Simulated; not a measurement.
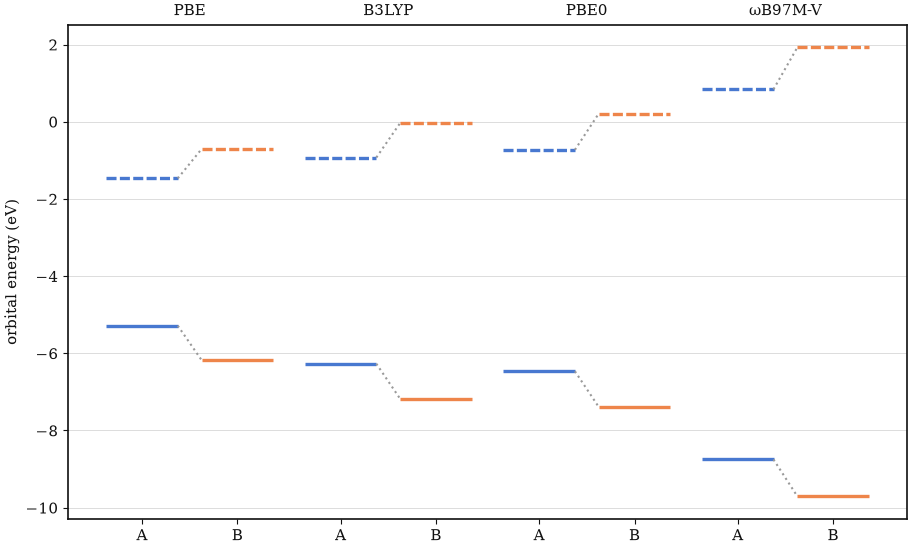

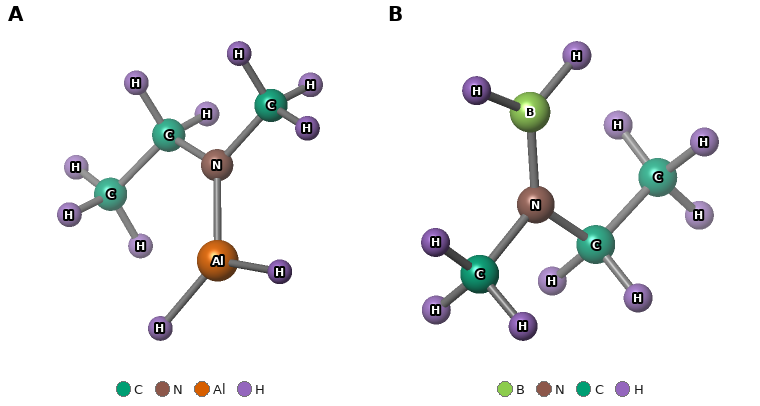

One change: A, C₃H₁₀AlN (SMILES CC[N](C)[AlH2]), becomes B, C₃H₁₀BN (SMILES BN(C)CC). AlH₂ on N is replaced by BH₂. HOMO (solid) and LUMO (dashed) computed in def2-TZVPP at PBE0-D4/def2-TZVP geometries, both minima by their frequencies, gas phase. Empty levels above zero depend strongly on the basis.

What does the change do to HOMO and LUMO?

PBE: the HOMO falls by 0.89 eV, the LUMO rises by 0.76 eV, and the separation goes from 3.82 to 5.47 eV. B3LYP: the HOMO falls by 0.91 eV, the LUMO rises by 0.90 eV, and the separation goes from 5.34 to 7.15 eV. PBE0: the HOMO falls by 0.93 eV, the LUMO rises by 0.94 eV, and the separation goes from 5.74 to 7.60 eV. ωB97M-V: the HOMO falls by 0.96 eV, the LUMO rises by 1.09 eV, and the separation goes from 9.59 to 11.63 eV.

Do the functionals agree on the effect?

They agree on the direction for both levels; the HOMO shift lies between −0.96 and −0.89 eV and the LUMO shift between 0.76 and 1.09 eV, while the separations themselves differ by up to 6.2 eV between functionals.

Known limits of this run: one conformer of each flexible molecule.
